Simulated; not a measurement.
Wannier-function calculation of ZrO2

The run: Wannier-function calculation of ZrO2 (slab, 3 atoms in the cell). Method and program: DFT, PBE, plane waves, PAW.

The run did not end well. The geometry comes from this level: r2SCAN.

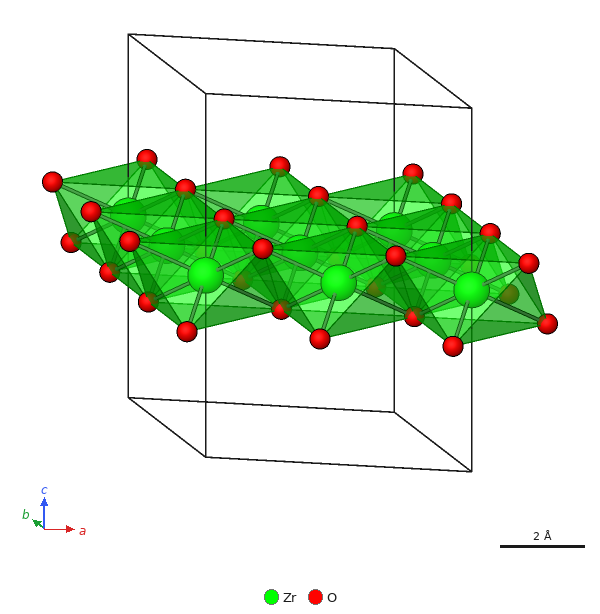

The structure as given in the input (polyhedral view of the 2 × 2 repeat of the cell, with the vacuum cut short, seen slightly off an axis; polyhedra are completed across the faces of the cell).

## Input
```yaml
crystal:
  lattice:
    - [3.266109442, 0.0, 0.0]
    - [-1.633054721, 2.8285337483, 0.0]
    - [0.0, 0.0, 29.2826701552]
  atoms:
    - { symbol: Zr, position: [0.0, 0.0, 0.3073490208] }
    - { symbol: O, position: [0.3333333333, 0.6666666667, 0.3399551025] }
    - { symbol: O, position: [0.6666666667, 0.3333333333, 0.2747429391] }
  periodic: [true, true, false]
kpoints:
  mp_grid: { grid: [9, 9, 1] }
  band_path:
    path:
      - [0, 0, 0]
      - [0.5, 0, 0]
      - [0.3333333333333, 0.3333333333333, 0]
      - [0, 0, 0]
    npoints: 10
hamiltonian:
  xc: pbe
scf:
  occupations: { method: fixed }
  n_extra_bands: 11
output:
  forces: false
  stress: false
  eigenvalues: true
  wannier:
    kmesh: [6, 6, 1]
    projections: [{ species: Zr, l: d, shell: 4 }, { species: O, l: p, shell: 2 }]
    minimise: true
    write_hr: true
    conv_tol: 1.0e-08
    max_iter: 1000
    disentanglement: { window: [-8.31, -7.76] }
```

Run on 4 threads of Arm Neoverse V1, 24 GiB of memory available, shared host.

Launched with:
```bash
dft run input.yaml --threads 4 --pin off --max-ram 5529MiB --backend cpu --events-out ev --progress --plain --runs-dir out
```

## Log
```
scf.n_extra_bands = 11 over 12 filled bands (N_el = 24.0): the run solves 23 bands
Engine: dft, aarch64-unknown-linux-gnu
Pseudopotentials: kind: paw
Pseudopotential: Zr, paw, valence charge 12, recommended cutoff 420 eV (normal), Zr.paw
Pseudopotential: O, paw, valence charge 6, recommended cutoff 420 eV (normal), O.paw
Functional definition: PBE
  parameter kappa = 0.804
  parameter beta = 0.06672455060314922
  exchange = pbe_x(kappa = kappa, mu = beta*pi^2/3)
  correlation = pbe_c(beta = beta)
Crystal: 3 atoms, lattice volume = 270.522 Å³
Basis set: ecut = 420 eV, 5365 PW (Γ)
Bands: 23, of which v1, the nominal top of the filled ones, is band 12 counted from 1 (11 counted from 0)
Symmetry: 12 space group operations
Space group: P-3m1 (ITA 164), of the structure as read, at distance tolerance 6.5e-5 Å
k-points: 12 of 81
Non-local potential: Zr, projectors of the file, l = 0: 3, l = 1: 2, l = 2: 2, l = 3: 2
Non-local potential: O, projectors of the file, l = 0: 2, l = 1: 2, l = 2: 1
PAW form: soft (Blöchl's): semilocal exchange-correlation on the pseudo side does not see the compensation charge
PAW one-centre angular grid: Zr, 590 points (default); XC on 64 Gauss nodes
PAW one-centre angular grid: O, 110 points (default); XC on 64 Gauss nodes
Initial density: superposition of atomic densities (neutral atoms: chi_scale 0, normalization atom), corrected by the library's trained network
Initial wavefunctions: pseudopotential atomic-orbital guess
Functional: x = pbe(κ = 0.804, μ = 0.2195149727645171), c = pbe(β = 0.06672455060314922)
SCF iter   1: F=—  HF=-5323.368194 eV  |F-HF|=—  |Δ(HF+E_count)|=         —  Δρ=1.25e-3  dr2=3.40e-3  ethr=1.77e-3  ⟨swp⟩=7.0  Hψ=1447  notcnv=0  defer=106
preconditioner: auto → none  [insulator: Δε(μ)=4.459 eV  Ē_g=14.028 eV  n_scr=16 (ndim 8)  ℏωp=9.0 eV  f_vac=0.823  ε∞_Penn≈1.4]
SCF iter   2: F=—  HF=-5323.368184 eV  |F-HF|=—  |Δ(HF+E_count)|=   1.00e-5  Δρ=8.11e-4  dr2=1.42e-3  ethr=1.41e-5  ⟨swp⟩=4.8  Hψ=722  notcnv=0  defer=107
SCF iter   3: F=—  HF=-5323.368322 eV  |F-HF|=—  |Δ(HF+E_count)|=   1.38e-4  Δρ=5.25e-4  dr2=6.70e-4  ethr=5.91e-6  ⟨swp⟩=3.2  Hψ=401  notcnv=0  defer=107
SCF iter   4: F=—  HF=-5323.368661 eV  |F-HF|=—  |Δ(HF+E_count)|=   3.39e-4  Δρ=5.19e-5  dr2=4.45e-6  ethr=2.79e-6  ⟨swp⟩=2.2  Hψ=342  notcnv=0  defer=107
SCF iter   5: F=—  HF=-5323.368555 eV  |F-HF|=—  |Δ(HF+E_count)|=   1.06e-4  Δρ=1.67e-5  dr2=4.01e-7  ethr=1.85e-8  ⟨swp⟩=3.3  Hψ=536  notcnv=0  defer=106
SCF iter   6: F=-5323.368555 eV  HF=-5323.368555 eV  |F-HF|=3.04e-8  |Δ(HF+E_count)|=   5.91e-7  Δρ=3.27e-6  dr2=2.99e-8  ethr=4.17e-10  ⟨swp⟩=18.9  Hψ=2461  notcnv=0
SCF 1 converged in 6 iterations: F = -5323.368555 eV  dr2 = 2.99e-8
  greatest PAW one-centre occupation: 0.995 electrons in one spin orbital (limit 2), on the Zr atom at site 0 (counted from 0), in its partial waves of l = 0
```

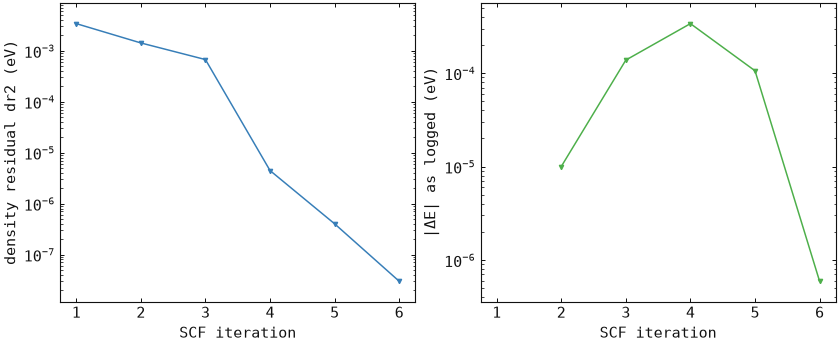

Convergence of the self-consistent field: density residual dr2 and size of the energy change against the SCF iteration. The residual falls at every step. The field converged; the run failed or was cut off later.

```
NSCF: frozen V_eff on 31 k-points
NSCF: frozen V_eff on 10 k-points
the Wannier pass solved 10 of the 36 points of its mesh, and has the states at the others by symmetry: states obtained by the crystal's operations at points that were solved too leave a residual of 1.83e-13 eV (read by the count's bands and the next), within 6.67e-6 eV
SCF converged after 6 iterations
Free energy (F): -5323.368555 eV
Harris-Foulkes:  -5323.368555 eV  (|F-HF|=3.04e-8)
Internal energy: -5323.368555 eV  (E = F + TS)
E sigma→0 (E₀):  -5323.368555 eV
Fermi energy:    -7.805616 eV
--- Per-component energies (eV) ---
  E_band       = -517.028242
  E_kinetic    = 686.172296
  E_local      = -37211.767478  (includes V_loc(G=0)·N_el)
  E_nonlocal   = 171.213632
  E_hartree    = 18184.321123
  E_xc         = -311.146589
  E_vxc        = -381.595579  (∫ρ·V_xc dr)
  E_paw        = -3268.620582  (= ΣΔE_a)
  E_vpaw       = -149.686114  (= ΣTr[D̂ρ^β])
  E_aug_tail   = 0.004986  (compensation charges beyond the density's cutoff)
  E_ewald      = 16426.454056
  E_smearing   = -0.000000  (= −TS)
  E_closure    = -0.000000  (closes the sum)
  Σ components = -5323.368555   (vs F -5323.368555, Δ=0.00e0)
--- Band table (eV; the first three rows and the last of 12) ---
  k-point 0: bands = ["-54.9706", "-33.2616", "-32.6699", "-32.6699", "-24.4064", "-22.7622", "-11.4041", "-11.4041", "-10.8298", "-8.4582", "-8.0157", "-8.0157", "-3.2632", "-3.2632", "-1.9592 (-1.9592°)", "-0.6792 (-0.6794°)", "-0.5350 (-0.5358°)", "0.2586", "0.3553", "1.0646", "1.3698", "2.1727", "2.1727"]
  k-point 1: bands = ["-54.9592", "-33.2305", "-32.8205", "-32.6930", "-24.2019", "-22.8978", "-11.3020", "-11.2508", "-10.6895", "-8.5030", "-8.2343", "-8.1764", "-3.2011", "-2.9977", "-1.8338", "-0.5407 (-0.5408°)", "-0.4213 (-0.4217°)", "0.4881", "0.5411", "1.2800", "1.3771", "2.0371", "2.1077"]
  k-point 2: bands = ["-54.9300", "-33.2040", "-33.1211", "-32.7507", "-23.7748", "-23.1568", "-11.0743", "-10.8717", "-10.3827", "-9.2021", "-8.4850", "-7.9449", "-3.1088", "-2.4146", "-1.8658", "-0.2898 (-0.2898°)", "0.1504 (0.1503°)", "1.0349 (0.9262°?)", "1.2108", "1.5740", "1.9978", "2.0808", "2.5446"]
  k-point 11: bands = ["-54.8592", "-33.4394", "-33.4394", "-32.9426", "-23.2537", "-23.2537", "-10.4267", "-10.4267", "-10.1081", "-8.8641", "-8.8641", "-8.2882", "-3.3228", "-1.9539", "-1.9539", "1.2349", "1.2349", "4.0854", "4.7723 (4.7723°)", "4.7723 (4.7723°)", "5.4513", "5.7654", "5.7654"]
  ° read free of the cell's end (the report's vacuum.weakly_bound_levels)
  °? not known for the slab's own: over its row's bound_up_to_ev there, or no deeper under its free states than its continued_xc_part_ev in size
Error: output.wannier: at mesh point 0 (counted from 0) output.wannier.disentanglement.window holds 2 states for 11 functions, beside 0 of inner shells that are left out. Raise the window's top, and output.wannier.disentanglement.top_band where it is typed. No Wannier file is written
```

## What the run reported

```tsv
quantity	value
outcome	ended with an error
electrons treated	24
free energy	−5323.3686 eV
Fermi energy	−7.806 eV
gap on the k-point mesh	4.48 eV
wall time	4.3 s (CPU time 16 s)
peak memory	0.53 GiB
```

Some settings of this run were drawn to be unusual or wrong. The run ended with an error: “output.wannier: at mesh point 0 (counted from 0) output.wannier.disentanglement.window holds 2 states for 11 functions, beside 0 of inner shells that are left out. Raise the window's top, and output.wannier.disentanglement.top_band where it is typed. No Wannier file is written” The program warns: an analysis step after the SCF failed.
